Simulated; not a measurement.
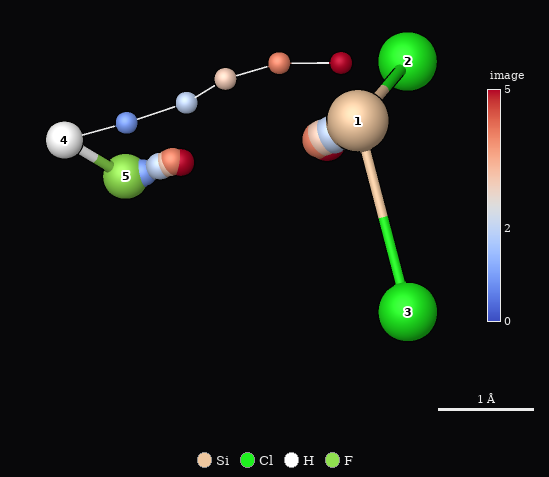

A search for the minimum-energy path of SiHCl2F, made up of SiCl$_{2}$ and HF by the nudged elastic band. Images are numbered from 0 (start) to 5 (end). The start is drawn whole; smaller spheres mark the moving atoms (Si, H, F) in the later images, joined by lines and coloured by the number of the image. Style: ball-and-stick. Shown at a tilt.

All numbers below come from an electronic-structure code, RKS PBE0-D4/def2-SVP. Run with 4 movable images; climbing image.

What moves, how far, and at what cost in energy?

Answer. Breaking: H4–F5 (0.92 → 1.19 at the top → 2.49 Å). Forming: Si1–F5 (2.65 → 1.91 at the top → 1.58 Å), Si1–H4 (3.11 → 1.64 at the top → 1.47 Å). The energy climbs by 17.6 kcal/mol to image 2 and then falls by 79.0 kcal/mol, so the end point sits at −61.4 kcal/mol. The band converged in 8 iterations. The largest component of the band force went from 6 to 0.049 eV/Å. The climbing image converged on the top of the path. Its curvatures weren't checked. The largest force component is 0.27 eV/Å at the start and 0.81 eV/Å at the end; unless such forces sit on atoms held in place, that end is no minimum, and the barrier measured from it can be far off.

Limits of the set-up: the start holds two separate molecules, 2.6 Å apart at their closest, whose relative position is a soft coordinate.

Cost: 64 s on 2 threads of Arm Neoverse V1, with other jobs on the host.
